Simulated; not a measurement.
# Run report: AlN, single-point calculation

The run: single-point calculation of AlN (Cmcm, 4 atoms in the cell). Method and program: DFT, r2SCAN, plane waves, PAW, no spin polarisation.

The structure was made by swapping elements on the sites of another compound; it need not be a known phase. Some settings of this run were made unusual or wrong on purpose. Figures and captions count atoms from 1; the log counts them from 0 in places.

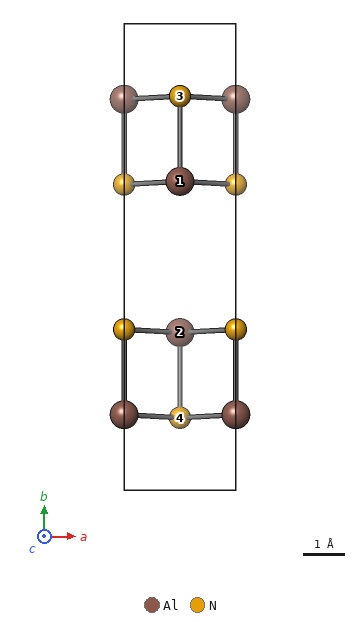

The input geometry (ball-and-stick view of the cell 2 times as large as that of the calculation, set on its symmetry axes, along the c axis; atoms are numbered from 1 in the order of the input). Near neighbours in the crystal (not all of them lie inside the picture): Al has 5 N at 1.94 to 2.09 Å; N has 5 Al at 1.94 to 2.09 Å.

### Input file
```yaml
crystal:
  lattice:
    - [1.3694376813, -5.7162047668, 0.0]
    - [1.3694376813, 5.7162047668, 0.0]
    - [0.0, 0.0, 2.7469279364]
  atoms:
    - { symbol: Al, position: [0.8380757232, 0.1619242768, 0.75] }
    - { symbol: Al, position: [0.1619242768, 0.8380757232, 0.25] }
    - { symbol: "N", position: [0.6553965132, 0.3446034868, 0.75] }
    - { symbol: "N", position: [0.3446034868, 0.6553965132, 0.25] }
basis:
  ecutwfc: 500
kpoints:
  mp_grid: { grid: [8, 7, 9] }
hamiltonian:
  xc: r2scan
scf:
  occupations: { method: gaussian, width: 0.02 }
  max_iter: 60
output:
  forces: true
  eigenvalues: true
  stress: true
```

Hardware: 1 thread of Arm Neoverse V2, 24 GiB of memory available, shared host.

Launch command:
```bash
dft run input.yaml --threads 1 --pin off --max-ram 3072MiB --backend cpu --events-out ev --progress --plain --runs-dir out
```

### The program's output
```
Warning: crystal.symmetry: narrowed to the stabiliser of the k-point mesh — unitary ops 8 → 4; excluded 4 operations that carry a point of the 8×7×9 mesh (shift [0, 0, 0]) off the mesh (the run samples exactly the mesh kpoints.mp_grid names, as under crystal.symmetry.detect: false, and its converged state has the mesh's symmetry, not the crystal's; ε∞, the Born charges and the force constants of a linear response (`dielectric:` by the response, `phonons.method: dfpt`) are averaged over those of the crystal's operations that the state keeps within a tolerance, where `mesh_tensors`, `unaveraged_element` or `gamma_mean_max_change_ev_ang2` stands beside them; a row that `dielectric.field_direction` solves alone is averaged likewise, with nothing beside; a Γ-centred mesh of equal divisions is mapped onto itself by every operation and keeps the whole group, as does a half-shifted one under kpoints.further_shifts: images)
basis.fft_grid_basis auto: the FFT boxes are laid along the combinations [[1, 1, 0], [0, 1, 0], [0, 0, 1]] of the cell's own vectors, 2.739, 5.878 and 2.747 Å long. The dense box has 20×45×24 points. Along the cell's own vectors, as sized, it would have 45×45×24, 2.25 times as many. Of the 8 symmetry operations that the crystal satisfies within crystal.symmetry.tolerance (time reversal apart; of a slab, those that keep its plane) the dense box along the cell's own vectors carries 8, and the one as laid loses 4 of those. basis.fft_grid_basis: typed keeps the cell's own vectors: state it where this run's energies or levels are differenced outside the engine with another run's, or held beside a run that keeps those vectors.
Engine: dft, aarch64-unknown-linux-gnu
Pseudopotentials: kind: paw
Pseudopotential: Al, paw, valence charge 3, recommended cutoff 500 eV (meta_gga), Al.paw
Pseudopotential: N, paw, valence charge 5, recommended cutoff 500 eV (meta_gga), N.paw
Functional definition: r2SCAN
  parameter k0 = 0.174
  parameter k1 = 0.065
  parameter a1 = 4.9479
  exchange = r2scan_x(k0 = k0, k1 = k1, a1 = a1)
  correlation = r2scan_c
Crystal: 4 atoms, lattice volume = 43.006 Å³
Basis set: ecut = 500 eV, 1051 PW (Γ), FFT grids on a1+a2, a2, a3, exchange–correlation on 80×180×96 points (64 copies of the dense FFT grid, shifted against one another)
Bands: 12, of which v1, the nominal top of the filled ones, is band 8 counted from 1 (7 counted from 0)
Symmetry: 4 space group operations
k-points: 145 of 504
Non-local potential: Al, projectors of the file, l = 0: 2, l = 1: 2, l = 2: 1
Non-local potential: N, projectors of the file, l = 0: 2, l = 1: 2, l = 2: 1
PAW form: soft (Blöchl's): semilocal exchange-correlation on the pseudo side does not see the compensation charge
PAW frozen core: Al, regenerated for the run's functional (the file was generated under x = pbe(κ = 0.804, μ = 0.2195149727645171), c = pbe(β = 0.06672455060314922))
PAW frozen core: N, regenerated for the run's functional (the file was generated under x = pbe(κ = 0.804, μ = 0.2195149727645171), c = pbe(β = 0.06672455060314922))
PAW one-centre angular grid: Al, 302 points (default); XC on 160 Gauss nodes
PAW one-centre angular grid: N, 302 points (default); XC on 160 Gauss nodes
Initial density: superposition of atomic densities (neutral atoms: chi_scale 0, normalization atom), corrected by the library's trained network
Initial wavefunctions: pseudopotential atomic-orbital guess
Functional: x = r2scan, c = r2scan; τ floored in thin density (d = 2e-4 eV/Å³)
SCF iter   1: F=—  HF=-1854.867078 eV  |F-HF|=—  |Δ(HF+E_count)|=         —  Δρ=7.85e-3  dr2=2.90e-2  dr2_τ=3.25e-1  ethr=1.77e-3  ⟨swp⟩=6.3  Hψ=12650  notcnv=0
preconditioner: auto → none  [insulator: Δε(μ)=3.388 eV  Ē_g=14.136 eV  σ=0.020 eV  W_gap=1.00  n_scr=6 (ndim 8)  ℏωp=22.6 eV  f_vac=0.000  D(μ)=0.00/eV (n_scr^D=0)  ε∞_Penn≈3.6]
SCF iter   2: F=—  HF=-1855.066461 eV  |F-HF|=—  |Δ(HF+E_count)|=   1.99e-1  Δρ=5.08e-3  dr2=5.75e-3  dr2_τ=5.15e-4  ethr=1.81e-4  ⟨swp⟩=3.0  Hψ=5003  notcnv=0
SCF iter   3: F=—  HF=-1855.067694 eV  |F-HF|=—  |Δ(HF+E_count)|=   1.23e-3  Δρ=1.74e-3  dr2=1.08e-3  dr2_τ=6.88e-5  ethr=3.59e-5  ⟨swp⟩=3.0  Hψ=3433  notcnv=0
SCF iter   4: F=—  HF=-1855.067775 eV  |F-HF|=—  |Δ(HF+E_count)|=   8.17e-5  Δρ=3.37e-4  dr2=1.92e-4  dr2_τ=7.48e-6  ethr=6.78e-6  ⟨swp⟩=2.3  Hψ=3250  notcnv=0
SCF iter   5: F=—  HF=-1855.067723 eV  |F-HF|=—  |Δ(HF+E_count)|=   5.27e-5  Δρ=9.87e-5  dr2=2.51e-6  dr2_τ=2.20e-7  ethr=1.20e-6  ⟨swp⟩=2.0  Hψ=2438  notcnv=0
SCF iter   6: F=—  HF=-1855.067724 eV  |F-HF|=—  |Δ(HF+E_count)|=   1.25e-6  Δρ=5.65e-5  dr2=1.53e-6  dr2_τ=9.20e-8  ethr=1.57e-8  ⟨swp⟩=2.0  Hψ=2898  notcnv=0
SCF iter   7: F=—  HF=-1855.067724 eV  |F-HF|=—  |Δ(HF+E_count)|=   2.39e-7  Δρ=2.37e-5  dr2=2.64e-7  dr2_τ=4.36e-9  ethr=9.58e-9  ⟨swp⟩=2.1  Hψ=2872  notcnv=0
SCF iter   8: F=-1855.067724 eV  HF=-1855.067724 eV  |F-HF|=3.08e-9  |Δ(HF+E_count)|=   4.14e-8  Δρ=3.91e-6  dr2=7.43e-9  dr2_τ=1.08e-10  ethr=6.25e-10  ⟨swp⟩=5.6  Hψ=7758  notcnv=0
SCF 1 converged in 8 iterations: F = -1855.067724 eV  dr2 = 7.43e-9
  greatest PAW one-centre occupation: 0.796 electrons in one spin orbital (limit 2), on the N atom at site 3 (counted from 0), in its partial waves of l = 0
SCF converged after 8 iterations
Free energy (F): -1855.067724 eV
Harris-Foulkes:  -1855.067724 eV  (|F-HF|=3.08e-9)
Internal energy: -1855.067724 eV  (E = F + TS)
E sigma→0 (E₀):  -1855.067724 eV
Fermi energy:    8.683402 eV
--- Per-component energies (eV) ---
  E_band       = 16.919698
  E_kinetic    = 324.499930
  E_local      = -610.706770  (includes V_loc(G=0)·N_el)
  E_nonlocal   = 107.046569
  E_hartree    = 234.769091
  E_xc         = -198.611363
  E_vxc        = -240.092216  (∫ρ·V_xc dr)
  E_paw        = -1204.351458  (= ΣΔE_a)
  E_vpaw       = -46.463541  (= ΣTr[D̂ρ^β])
  E_aug_tail   = 0.000036  (compensation charges beyond the density's cutoff)
  E_vtau       = 13.099016  (kinetic-family band-sum trace: ∫τ·v_τ [+ j·A + Jᵃ·Aᵃ] dr)
  E_ewald      = -507.534414
  E_core_change = -0.179345  (= ΣΔE_core)
  E_smearing   = -0.000000  (= −TS)
  E_closure    = -0.000000  (closes the sum)
  Σ components = -1855.067724   (vs F -1855.067724, Δ=0.00e0)
--- Forces (eV/Å), atoms counted from 1 ---
  atom   1  Al    -0.00000195    -0.00124241     0.00000000
  atom   2  Al     0.00000195     0.00124241    -0.00000000
  atom   3  N     -0.00004555    -0.00056095     0.00000000
  atom   4  N      0.00004555     0.00056095    -0.00000000
  max |Σ_I F_I| component: 0.00e0 eV/Å
--- Stress (GPa, compression-positive) ---
        0.025110      -0.001015       0.000000
       -0.001015       0.013763      -0.000000
        0.000000      -0.000000       0.007777
  P = ⅓ Tr σ = 0.0155 GPa (0.155 kbar)
--- Band table (eV; the first three rows and the last of 145) ---
  k-point 0: bands = ["-10.2821", "-8.0434", "1.2341", "5.6369", "5.7327", "6.0729", "6.8994", "6.9000", "10.3716", "14.9385", "15.2914", "18.0294"]
  k-point 1: bands = ["-10.1017", "-7.9196", "1.4204", "4.3658", "5.8077", "5.9251", "6.4725", "6.9168", "10.8169", "15.2077", "15.9665", "18.1097"]
  k-point 2: bands = ["-9.5807", "-7.6000", "1.9303", "2.4115", "4.0675", "6.0163", "6.6032", "6.9485", "11.6270", "14.5858", "17.2335", "17.7511"]
  k-point 144: bands = ["-7.8314", "-7.2823", "-0.0765", "0.3821", "4.9906", "5.6715", "6.3299", "6.5150", "11.7411", "12.8709", "17.8128", "18.3987"]
```

### Outcome

- outcome: converged
- space group (tolerance 0.01 Å): Cmcm (63)
- electrons treated: 16
- free energy: −1855.0677 eV
- Fermi energy: 8.683 eV
- gap on the k-point mesh: 3.38 eV
- pressure: 0.02 GPa
- largest force (length of the vector): 0.001 eV/Å
- wall time: 10 s
- peak memory: 0.43 GiB

### Remarks

The input was spoiled on purpose: a mesh that breaks the symmetry (`kpoints.mp_grid.grid`). The run converged; whether the setting changed the result can't be told without a sound run beside it. Warnings of the run: the k-point mesh lowers the symmetry that the run can use.
